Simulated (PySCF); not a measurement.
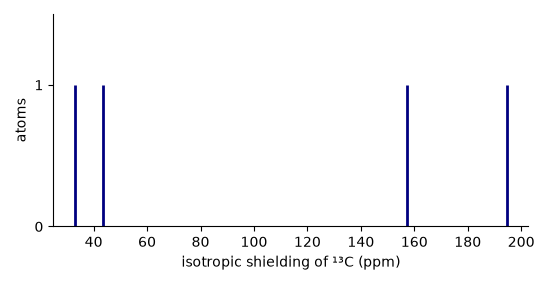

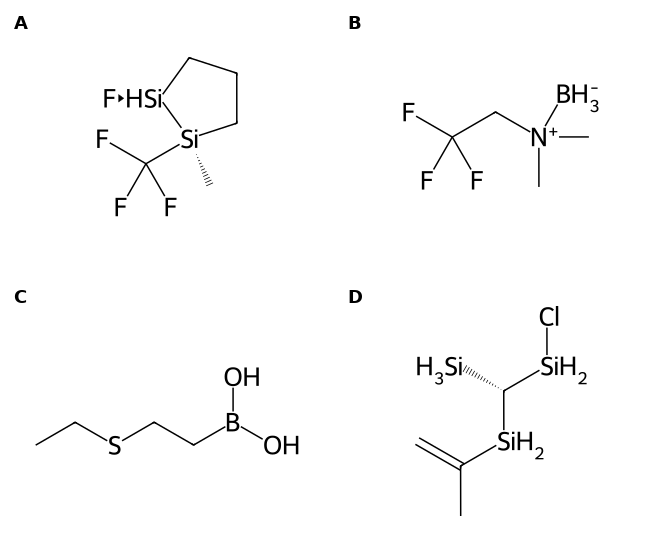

The sticks are computed shieldings of one of the molecules, for one fixed geometry (PBE0-D3(BJ)/def2-SVP) with near-equal lines merged to their mean. Low shielding means a high chemical shift. Method: GIAO PBE0/pcSseg-1 NMR shielding, non-relativistic, IEF-PCM tetrahydrofuran (PySCF 2.14.0).

**Which molecule gives this pattern?**

D, `C=C(C)[SiH2][C@H]([SiH3])[SiH2]Cl`. Its 4 C atoms give lines at 32.9, 43.5, 157.2, 194.6 ppm.

Cost: 4 timed runs behind this (PBE0/pcSseg-1 NMR shielding; inputs of 19 to 21 atoms) took 47 to 99 s of wall time each, on one thread (processor not recorded).
